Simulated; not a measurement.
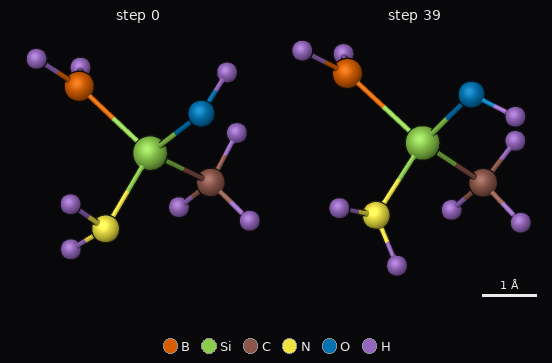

The structure of CH8BNOSi before (left) and after (right) a relaxation, at one scale.

A ball-and-stick model, seen at a tilt.

The run was meant to prepare an end point of a later path (torsion) calculation, from a guessed geometry; whether the relaxed structure still is that end point isn't judged here.

Theory: RKS CAM-B3LYP/6-31G* in the program. (no spin polarisation; force threshold 0.015 eV/Å; at most 40 steps)

Q: Summarise the run.

A: The relaxation stopped without meeting its thresholds, so the last structure isn't shown to be converged. It used up its limit of 40 steps. Over 33 accepted moves (39 points after the start) the energy falls by 21.8 kcal/mol. Largest force component: 2.7 eV/Å at the start, 0.033 eV/Å at the end. The line search rejected the trial steps at points 8, 11, 21, 26, 29, 34 of the run, counted from 0. The largest move after the best rigid fit is that of an H atom, 1.10 Å. Largest moves by element: H 1.10 Å, O 0.44 Å, N 0.32 Å, B 0.31 Å, Si 0.22 Å, C 0.07 Å. Some distances before and after: B–Si 1.906 → 2.006 Å, H–N 1.099 → 1.012 Å, H–O 1.032 → 0.966 Å, N–Si 1.789 → 1.729 Å. Among the angles between lasting bonds that change: Si–N–H 103.6° → 121.1°, Si–O–H 102.4° → 116.4°, Si–N–H 108.6° → 122.1°. Among other motions, groups turn about O–Si by about 105°.

The CAM-B3LYP/6-31G* relaxation behind this (13 atoms in its input) lasted 2.5 min of wall time on 2 threads of Arm Neoverse V1, with a peak memory of 0.23 GiB. Command: `dft run input.yaml --threads 2 --pin off --max-ram 3072MiB --backend cpu --events-out ev --progress --plain --runs-dir out`. The host was shared with other jobs. The program was a development build.
